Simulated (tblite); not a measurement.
**C5H9BrO: geometry relaxation**

System: C5H9BrO.
Method: GFN2-xTB geometry optimisation, gas phase (tblite 0.8.0).

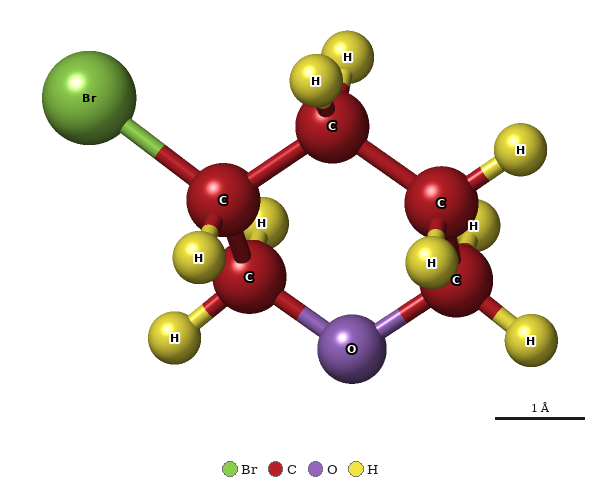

Figure 1. The starting structure (ball-and-stick view, seen at a tilt).

## Input file
```
{"job": {"xc": "GFN2-xTB", "basis": "xTB", "kind": "relax"}, "charge": 0, "multiplicity": 1}
Br    -2.391700     1.745500    -0.937200
C     -0.974900     0.905900     0.071100
C      0.330400     0.920300    -0.726300
C      1.401500     0.118700    -0.030500
C      0.884700    -1.278100     0.346800
O     -0.300700    -1.183600     1.133700
C     -1.361900    -0.522500     0.440400
H     -0.835900     1.503000     0.995000
H      0.159400     0.497100    -1.727600
H      0.662400     1.952700    -0.874400
H      1.687400     0.635900     0.894600
H      2.289800     0.030200    -0.651600
H      0.669300    -1.868300    -0.547900
H      1.644100    -1.815000     0.919900
H     -1.635000    -1.108600    -0.437900
H     -2.236700    -0.524400     1.120400
```

The first line tells a small driver script what to run in tblite; the rest is the geometry in Å.

Run on 1 CPU thread, shared host.

Launch command:
```bash
OMP_NUM_THREADS=1 python <driver script> task.json out
```

## Log
```
step      E/eV     max force
  0    -638.23303    0.884
  1    -638.26703    0.372
  2    -638.27659    0.340
  3    -638.28658    0.227
  4    -638.29118    0.234
  5    -638.29472    0.167
  6    -638.29702    0.130
  7    -638.29838    0.089
  8    -638.29911    0.083
  9    -638.29970    0.055
 10    -638.30035    0.091
 11    -638.30110    0.093
 12    -638.30181    0.073
 13    -638.30242    0.082
 14    -638.30295    0.067
 15    -638.30338    0.063
 16    -638.30371    0.044
 17    -638.30395    0.043
 18    -638.30418    0.045
 19    -638.30446    0.049
 20    -638.30475    0.051
 21    -638.30497    0.037
 22    -638.30497    0.037
 23    -638.30507    0.028
 24    -638.30531    0.034
 25    -638.30537    0.035
 26    -638.30552    0.021
 27    -638.30559    0.025
 28    -638.30567    0.025
 29    -638.30575    0.023
 30    -638.30583    0.026
 31    -638.30592    0.028
 32    -638.30600    0.022
 33    -638.30607    0.021
 34    -638.30611    0.017
 35    -638.30615    0.015
 36    -638.30619    0.019
 37    -638.30623    0.024
 38    -638.30628    0.019
 39    -638.30632    0.014
 40    -638.30635    0.015
 41    -638.30638    0.017
 42    -638.30640    0.016
 43    -638.30643    0.011
 44    -638.30644    0.009
 45    -638.30646    0.009
 46    -638.30647    0.007
 47    -638.30647    0.005
 48    -638.30647    0.004
 49    -638.30648    0.004
 50    -638.30648    0.005
 51    -638.30649    0.005
 52    -638.30649    0.005
 53    -638.30649    0.004
```

## Trajectory as extended XYZ (Å, eV, eV/Å), 12 frames, from step=0 to step=53
```
16
Properties=species:S:1:pos:R:3:forces:R:3 step=0 energy=-638.23303
Br   -2.3917    1.7455   -0.9372   -0.2090   0.0840  -0.0980
C    -0.9749    0.9059    0.0711    0.7060  -0.0160   0.5310
C     0.3304    0.9203   -0.7263   -0.4160   0.2180  -0.7230
C     1.4015    0.1187   -0.0305    0.2400  -0.2460   0.7200
C     0.8847   -1.2781    0.3468   -0.3090   0.3330   0.0140
O    -0.3007   -1.1836    1.1337   -0.0660   0.3060  -0.2530
C    -1.3619   -0.5225    0.4404    0.1400  -0.3140   0.6870
H    -0.8359    1.5030    0.9950   -0.1530  -0.2370  -0.3340
H     0.1594    0.4971   -1.7276   -0.0990   0.0100   0.1480
H     0.6624    1.9527   -0.8744   -0.0230  -0.0210   0.0260
H     1.6874    0.6359    0.8946   -0.0010  -0.1000  -0.0650
H     2.2898    0.0302   -0.6516    0.0260  -0.0150  -0.0950
H     0.6693   -1.8683   -0.5479   -0.0480  -0.0220  -0.2630
H     1.6441   -1.8150    0.9199   -0.2460   0.0500   0.2160
H    -1.6350   -1.1086   -0.4379    0.0130  -0.0050  -0.3630
H    -2.2367   -0.5244    1.1204    0.4440  -0.0240  -0.1470
16
Properties=species:S:1:pos:R:3:forces:R:3 step=4 energy=-638.29118
Br   -2.4036    1.7460   -0.9360    0.0530  -0.0980   0.1040
C    -0.9460    0.8925    0.0832   -0.1710   0.1120  -0.1130
C     0.3284    0.9234   -0.7426    0.0380  -0.0250   0.0220
C     1.4060    0.1171   -0.0168    0.0050   0.0380  -0.0370
C     0.8700   -1.2682    0.3435    0.0570  -0.0060  -0.0090
O    -0.2978   -1.1738    1.1341    0.0150  -0.0770  -0.0170
C    -1.3461   -0.5360    0.4508   -0.0280   0.0890  -0.0900
H    -0.8416    1.4952    0.9869    0.0450  -0.0170   0.0420
H     0.1448    0.4904   -1.7301   -0.0260  -0.0190   0.0300
H     0.6603    1.9555   -0.8776   -0.0180  -0.0140  -0.0650
H     1.6907    0.6337    0.9030   -0.0090  -0.0250  -0.0130
H     2.2873    0.0268   -0.6517    0.0270  -0.0300   0.0260
H     0.6650   -1.8592   -0.5645   -0.0380   0.1110   0.0010
H     1.6092   -1.8078    0.9392   -0.0980  -0.0300   0.0870
H    -1.6265   -1.0978   -0.4559    0.1020   0.0270  -0.0200
H    -2.2079   -0.5286    1.1230    0.0470  -0.0350   0.0540
16
Properties=species:S:1:pos:R:3:forces:R:3 step=9 energy=-638.29970
Br   -2.4068    1.7337   -0.9225   -0.0510   0.0140   0.0080
C    -0.9499    0.9001    0.0806    0.0280  -0.0260   0.0270
C     0.3275    0.9231   -0.7442    0.0340  -0.0190   0.0060
C     1.4075    0.1193   -0.0166    0.0010   0.0100   0.0030
C     0.8705   -1.2652    0.3441   -0.0100  -0.0080   0.0030
O    -0.3003   -1.1750    1.1266    0.0130  -0.0010   0.0530
C    -1.3434   -0.5300    0.4447   -0.0010  -0.0140  -0.0120
H    -0.8353    1.4916    0.9905    0.0230   0.0330   0.0340
H     0.1377    0.4832   -1.7268   -0.0090  -0.0350  -0.0010
H     0.6578    1.9536   -0.8926    0.0020  -0.0050  -0.0420
H     1.6908    0.6323    0.9040    0.0040   0.0330   0.0090
H     2.2919    0.0219   -0.6472   -0.0080   0.0060   0.0170
H     0.6599   -1.8398   -0.5712    0.0200   0.0010  -0.0090
H     1.5883   -1.8141    0.9569   -0.0060  -0.0100  -0.0340
H    -1.6084   -1.0901   -0.4665   -0.0030   0.0280  -0.0220
H    -2.1953   -0.5358    1.1288   -0.0370  -0.0060  -0.0400
16
Properties=species:S:1:pos:R:3:forces:R:3 step=14 energy=-638.30295
Br   -2.4215    1.7296   -0.9052    0.0470   0.0150   0.0450
C    -0.9451    0.9042    0.0893    0.0070   0.0000  -0.0050
C     0.3286    0.9190   -0.7454   -0.0430   0.0050  -0.0120
C     1.4092    0.1222   -0.0106   -0.0100   0.0050   0.0130
C     0.8690   -1.2633    0.3474    0.0030   0.0160  -0.0020
O    -0.3022   -1.1758    1.1305   -0.0170   0.0000  -0.0520
C    -1.3417   -0.5285    0.4432    0.0100   0.0150   0.0100
H    -0.8217    1.4978    0.9998   -0.0100  -0.0270  -0.0460
H     0.1321    0.4636   -1.7205   -0.0120  -0.0350   0.0190
H     0.6573    1.9466   -0.9186    0.0010  -0.0180   0.0080
H     1.6911    0.6439    0.9059   -0.0110  -0.0040   0.0120
H     2.2949    0.0215   -0.6383   -0.0020   0.0090   0.0050
H     0.6629   -1.8282   -0.5754   -0.0230  -0.0070   0.0110
H     1.5819   -1.8247    0.9530    0.0330   0.0170   0.0010
H    -1.5967   -1.0765   -0.4792    0.0200   0.0050   0.0150
H    -2.2057   -0.5425    1.1128    0.0070   0.0050  -0.0220
16
Properties=species:S:1:pos:R:3:forces:R:3 step=19 energy=-638.30446
Br   -2.4195    1.7367   -0.8876   -0.0060   0.0390  -0.0110
C    -0.9421    0.9045    0.0911   -0.0290   0.0200  -0.0150
C     0.3255    0.9150   -0.7476    0.0240  -0.0140   0.0020
C     1.4071    0.1252   -0.0070    0.0040  -0.0050  -0.0070
C     0.8694   -1.2613    0.3480    0.0000  -0.0100  -0.0020
O    -0.3045   -1.1777    1.1272    0.0210  -0.0130   0.0420
C    -1.3402   -0.5264    0.4404    0.0020  -0.0200  -0.0120
H    -0.8157    1.4969    0.9988    0.0200  -0.0010   0.0400
H     0.1257    0.4436   -1.7140   -0.0030  -0.0020  -0.0080
H     0.6562    1.9396   -0.9302   -0.0110  -0.0020  -0.0170
H     1.6863    0.6483    0.9099   -0.0230  -0.0060   0.0030
H     2.2946    0.0256   -0.6320    0.0070   0.0110   0.0000
H     0.6598   -1.8248   -0.5750    0.0140  -0.0050  -0.0010
H     1.5870   -1.8222    0.9501   -0.0160   0.0210   0.0010
H    -1.5874   -1.0705   -0.4851   -0.0100  -0.0150  -0.0250
H    -2.2097   -0.5435    1.1015    0.0050   0.0000   0.0120
16
Properties=species:S:1:pos:R:3:forces:R:3 step=24 energy=-638.30531
Br   -2.4183    1.7474   -0.8820    0.0020   0.0220   0.0000
C    -0.9431    0.9061    0.0915    0.0240  -0.0200   0.0130
C     0.3244    0.9125   -0.7491    0.0020   0.0000  -0.0070
C     1.4063    0.1258   -0.0065   -0.0060   0.0040  -0.0050
C     0.8696   -1.2611    0.3481    0.0040  -0.0010   0.0000
O    -0.3039   -1.1782    1.1280   -0.0060   0.0160  -0.0150
C    -1.3394   -0.5276    0.4385   -0.0140   0.0050  -0.0080
H    -0.8102    1.4938    1.0027    0.0040  -0.0110   0.0040
H     0.1228    0.4358   -1.7127   -0.0040   0.0030  -0.0080
H     0.6540    1.9360   -0.9384   -0.0040   0.0040  -0.0120
H     1.6797    0.6485    0.9123   -0.0110   0.0000  -0.0020
H     2.2962    0.0292   -0.6292   -0.0040   0.0070   0.0100
H     0.6610   -1.8251   -0.5747    0.0120  -0.0080   0.0010
H     1.5877   -1.8187    0.9508    0.0050  -0.0060   0.0140
H    -1.5847   -1.0706   -0.4892   -0.0020  -0.0040   0.0070
H    -2.2095   -0.5449    1.0986   -0.0020  -0.0090   0.0080
16
Properties=species:S:1:pos:R:3:forces:R:3 step=28 energy=-638.30567
Br   -2.4158    1.7547   -0.8811    0.0140   0.0070   0.0190
C    -0.9420    0.9050    0.0918   -0.0130   0.0110  -0.0110
C     0.3240    0.9123   -0.7512   -0.0020  -0.0050  -0.0030
C     1.4056    0.1264   -0.0074    0.0010  -0.0050   0.0010
C     0.8706   -1.2612    0.3478   -0.0010  -0.0030   0.0040
O    -0.3037   -1.1762    1.1265   -0.0030  -0.0180   0.0020
C    -1.3409   -0.5274    0.4379    0.0020  -0.0080  -0.0050
H    -0.8075    1.4891    1.0051    0.0060   0.0010  -0.0030
H     0.1218    0.4373   -1.7155   -0.0060  -0.0130   0.0010
H     0.6523    1.9361   -0.9430   -0.0020  -0.0030   0.0070
H     1.6755    0.6488    0.9125   -0.0060   0.0060  -0.0020
H     2.2971    0.0313   -0.6273    0.0070   0.0060  -0.0010
H     0.6660   -1.8284   -0.5739   -0.0020   0.0020   0.0030
H     1.5862   -1.8192    0.9541    0.0060   0.0170   0.0040
H    -1.5869   -1.0717   -0.4879   -0.0050  -0.0070  -0.0170
H    -2.2098   -0.5478    1.1000    0.0040   0.0110   0.0020
16
Properties=species:S:1:pos:R:3:forces:R:3 step=33 energy=-638.30607
Br   -2.4098    1.7669   -0.8733   -0.0200   0.0040   0.0010
C    -0.9420    0.9038    0.0907    0.0160  -0.0110   0.0080
C     0.3226    0.9100   -0.7543    0.0020  -0.0040   0.0010
C     1.4045    0.1266   -0.0085   -0.0040   0.0050   0.0040
C     0.8716   -1.2616    0.3485    0.0040   0.0050  -0.0030
O    -0.3056   -1.1796    1.1236    0.0010   0.0030  -0.0080
C    -1.3423   -0.5295    0.4349    0.0000   0.0050   0.0000
H    -0.8021    1.4840    1.0057    0.0070  -0.0050   0.0020
H     0.1186    0.4336   -1.7177    0.0030  -0.0070   0.0040
H     0.6499    1.9342   -0.9456    0.0010  -0.0070  -0.0050
H     1.6685    0.6515    0.9119    0.0030   0.0040   0.0010
H     2.2995    0.0356   -0.6247   -0.0130  -0.0060   0.0060
H     0.6708   -1.8318   -0.5721    0.0060  -0.0020   0.0000
H     1.5876   -1.8136    0.9596    0.0040   0.0020  -0.0020
H    -1.5910   -1.0742   -0.4909    0.0000   0.0120   0.0060
H    -2.2084   -0.5470    1.1007   -0.0080   0.0000  -0.0130
16
Properties=species:S:1:pos:R:3:forces:R:3 step=38 energy=-638.30628
Br   -2.4116    1.7734   -0.8665    0.0080  -0.0100   0.0140
C    -0.9403    0.9031    0.0910   -0.0160   0.0100   0.0000
C     0.3220    0.9079   -0.7560   -0.0090   0.0050   0.0000
C     1.4033    0.1276   -0.0074    0.0030   0.0010  -0.0030
C     0.8726   -1.2611    0.3487   -0.0060  -0.0010   0.0080
O    -0.3067   -1.1815    1.1209   -0.0080  -0.0020   0.0060
C    -1.3431   -0.5293    0.4331   -0.0010  -0.0010  -0.0030
H    -0.7962    1.4801    1.0073    0.0020   0.0040   0.0020
H     0.1178    0.4283   -1.7176    0.0010  -0.0030   0.0020
H     0.6491    1.9315   -0.9495    0.0020   0.0020  -0.0120
H     1.6656    0.6546    0.9122    0.0010  -0.0020   0.0010
H     2.2981    0.0358   -0.6224    0.0140  -0.0010  -0.0060
H     0.6760   -1.8336   -0.5715    0.0050   0.0060   0.0000
H     1.5896   -1.8095    0.9618   -0.0050  -0.0050   0.0030
H    -1.5932   -1.0720   -0.4929    0.0050   0.0010  -0.0100
H    -2.2107   -0.5464    1.0972    0.0040  -0.0020  -0.0010
16
Properties=species:S:1:pos:R:3:forces:R:3 step=43 energy=-638.30643
Br   -2.4126    1.7758   -0.8580   -0.0060   0.0040  -0.0020
C    -0.9403    0.9038    0.0921    0.0110   0.0010  -0.0010
C     0.3209    0.9073   -0.7572    0.0090  -0.0040  -0.0020
C     1.4029    0.1285   -0.0072    0.0020  -0.0030   0.0040
C     0.8724   -1.2604    0.3502    0.0040   0.0000  -0.0040
O    -0.3091   -1.1830    1.1195    0.0070   0.0000  -0.0030
C    -1.3439   -0.5292    0.4310    0.0040   0.0000   0.0010
H    -0.7918    1.4785    1.0092   -0.0030   0.0010   0.0020
H     0.1170    0.4236   -1.7168   -0.0090  -0.0010   0.0000
H     0.6487    1.9298   -0.9561   -0.0050  -0.0010  -0.0010
H     1.6642    0.6562    0.9123    0.0030   0.0030  -0.0010
H     2.2990    0.0358   -0.6213   -0.0060   0.0030   0.0030
H     0.6808   -1.8332   -0.5707   -0.0080  -0.0010  -0.0010
H     1.5891   -1.8081    0.9646   -0.0070   0.0010   0.0060
H    -1.5929   -1.0694   -0.4969    0.0050   0.0010  -0.0030
H    -2.2120   -0.5471    1.0941   -0.0020  -0.0040  -0.0010
16
Properties=species:S:1:pos:R:3:forces:R:3 step=48 energy=-638.30647
Br   -2.4134    1.7773   -0.8550    0.0020   0.0020  -0.0010
C    -0.9394    0.9042    0.0926   -0.0020  -0.0010   0.0020
C     0.3211    0.9067   -0.7578   -0.0040   0.0000   0.0020
C     1.4030    0.1287   -0.0068   -0.0010   0.0010  -0.0020
C     0.8727   -1.2604    0.3504   -0.0010   0.0010   0.0020
O    -0.3091   -1.1834    1.1188   -0.0020   0.0030   0.0010
C    -1.3434   -0.5291    0.4302   -0.0010   0.0010  -0.0010
H    -0.7907    1.4782    1.0101    0.0010   0.0000   0.0000
H     0.1151    0.4216   -1.7164   -0.0010  -0.0010   0.0020
H     0.6479    1.9290   -0.9588    0.0010  -0.0020   0.0010
H     1.6643    0.6572    0.9123   -0.0010  -0.0010  -0.0020
H     2.2990    0.0363   -0.6207    0.0010   0.0000  -0.0010
H     0.6810   -1.8332   -0.5706    0.0000  -0.0010   0.0020
H     1.5877   -1.8078    0.9668    0.0030  -0.0020  -0.0020
H    -1.5913   -1.0681   -0.4989    0.0040   0.0000   0.0000
H    -2.2122   -0.5482    1.0924    0.0000  -0.0010  -0.0030
16
Properties=species:S:1:pos:R:3:forces:R:3 step=53 energy=-638.30649
Br   -2.4130    1.7789   -0.8545    0.0020   0.0010   0.0010
C    -0.9397    0.9045    0.0932    0.0010   0.0010  -0.0010
C     0.3203    0.9063   -0.7576    0.0030   0.0000  -0.0010
C     1.4028    0.1286   -0.0071    0.0010  -0.0010   0.0010
C     0.8728   -1.2604    0.3508    0.0000   0.0000   0.0000
O    -0.3091   -1.1825    1.1192    0.0010  -0.0010   0.0020
C    -1.3432   -0.5289    0.4298    0.0010  -0.0020   0.0010
H    -0.7902    1.4781    1.0108   -0.0020   0.0010   0.0010
H     0.1135    0.4204   -1.7155    0.0000   0.0010  -0.0010
H     0.6478    1.9283   -0.9593    0.0000   0.0010  -0.0010
H     1.6642    0.6574    0.9117    0.0000   0.0000   0.0020
H     2.2990    0.0366   -0.6208   -0.0020  -0.0010  -0.0030
H     0.6808   -1.8335   -0.5699   -0.0010   0.0000   0.0010
H     1.5879   -1.8081    0.9669    0.0000   0.0020  -0.0010
H    -1.5888   -1.0676   -0.4999    0.0000  -0.0010  -0.0010
H    -2.2127   -0.5494    1.0908   -0.0030  -0.0010  -0.0010
```

## Key numbers

```json
{"quantity": "outcome", "value": "converged"}
{"quantity": "total energy", "value": "−638.3065 eV"}
{"quantity": "peak memory", "value": "0.18 GiB"}
```

Cost: the GFN2-xTB geometry optimisation behind this (16 atoms in its input) needed 0.25 s (wall time) on one thread of Arm Neoverse V2. The machine was shared with other jobs.
